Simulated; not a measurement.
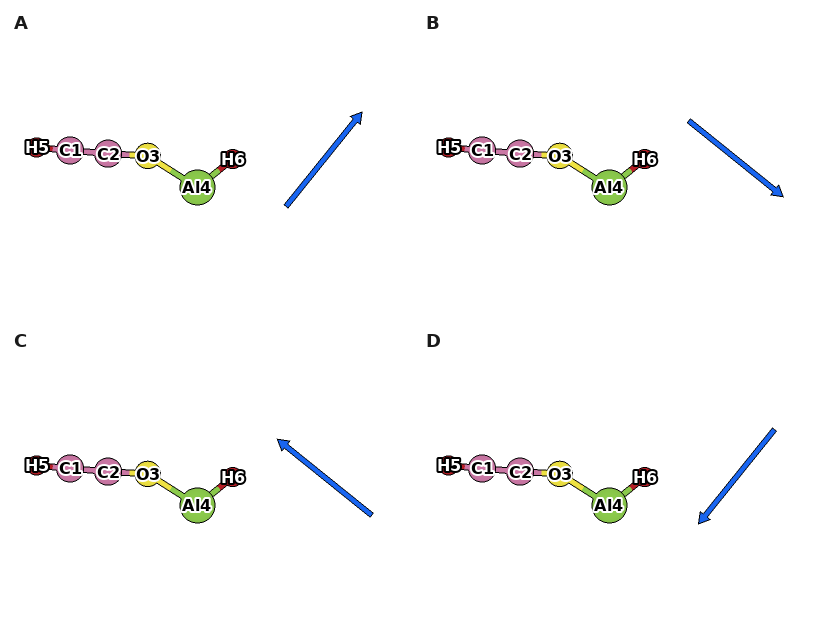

The same molecule four times, each with an arrow. Charge 0, doublet. The computed structure is the end point of a PBE-D4/def2-SVP optimisation. No frequency run is at hand to confirm it as a minimum. Method: UKS PBE-D4/def2-SVP.

**Which arrow points along the dipole moment, from the negative to the positive end?**

B. The dipole moment is 1.90 D; it points from the side of H5 to the side of H6 (the outermost atoms at the two ends).

Timing: the run behind this (6 atoms in its input) took 15 s of wall time on 2 threads of Intel Xeon Platinum 8375C. The host was shared with other jobs. The program was a development build.
